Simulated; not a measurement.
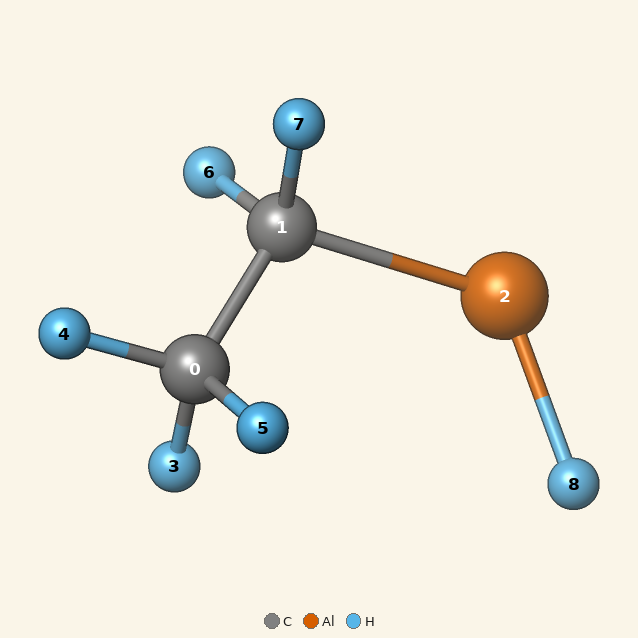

The structure as it stands in the input. Atoms are numbered from 0, in the order of the input.

Input:

```yaml
crystal:
  periodic: [false, false, false]
  atoms:
    - {symbol: C, position_ang: [-0.456300, 0.562200, -0.531400]}
    - {symbol: C, position_ang: [0.640600, -0.363300, -0.296600]}
    - {symbol: Al, position_ang: [0.532300, -1.130100, 1.535700]}
    - {symbol: H, position_ang: [-1.405000, 0.094600, -0.441800]}
    - {symbol: H, position_ang: [-0.428400, 1.007900, -1.590800]}
    - {symbol: H, position_ang: [-0.460100, 1.467400, 0.175800]}
    - {symbol: H, position_ang: [0.622700, -1.189600, -1.026200]}
    - {symbol: H, position_ang: [1.650100, 0.188200, -0.423600]}
    - {symbol: H, position_ang: [-0.607300, -0.683600, 2.581800]}
basis:
  gaussian: {orbitals: def2-SVP}
magnetization: {spin_polarized: true, initial_magnetization: 1}
hamiltonian: {xc: pbe, dispersion: d4}
relax: {f_tol: 0.03, max_steps: 200}
```

It was started with:

```sh
dft run in.yaml --threads 2 --pin off --events-out ev --progress --plain --max-ram 32768MiB --backend cpu
```

Result (its end):

```
mean field -8756.58964511 eV, -321.7987340280 hartree, gradient 1.4e-5 eV, S^2 0.750972; 1 other end points of the search recorded, 0 dependent functions left out
the calculation of the forces begins
reference -8756.58968309 eV, -321.7987354239 hartree; 16, 15 occupied and 60, 61 virtual orbitals, 857 factors
Total energy: -8756.73677307 eV, -321.8041408809 hartree
Atom 0 at    -0.493167     0.616075    -0.565928 Å, force    -0.016857     0.007378     0.000701 eV/Å
Atom 1 at     0.647837    -0.367616    -0.267492 Å, force     0.011618    -0.010984    -0.001874 eV/Å
Atom 2 at     0.604289    -1.176776     1.559703 Å, force     0.001251    -0.003056     0.006491 eV/Å
Atom 3 at    -1.489867     0.133625    -0.486082 Å, force     0.003512    -0.003249    -0.002229 eV/Å
Atom 4 at    -0.423629     1.043909    -1.590463 Å, force     0.006142     0.001038    -0.000043 eV/Å
Atom 5 at    -0.499776     1.470864     0.142347 Å, force     0.002784     0.002013    -0.005919 eV/Å
Atom 6 at     0.667467    -1.204153    -1.003699 Å, force    -0.005292     0.006604     0.000835 eV/Å
Atom 7 at     1.643790     0.120197    -0.383798 Å, force    -0.005857     0.001635     0.001700 eV/Å
Atom 8 at    -0.568345    -0.682425     2.578313 Å, force     0.002698    -0.001379     0.000339 eV/Å
Dipole moment:     0.057673     0.024375    -0.155083 e Å
```

The run behind this (9 atoms in its input) needed 7.5 s of wall time on 2 threads of AMD EPYC 7R13. The host was shared with other jobs. The program was a development build.
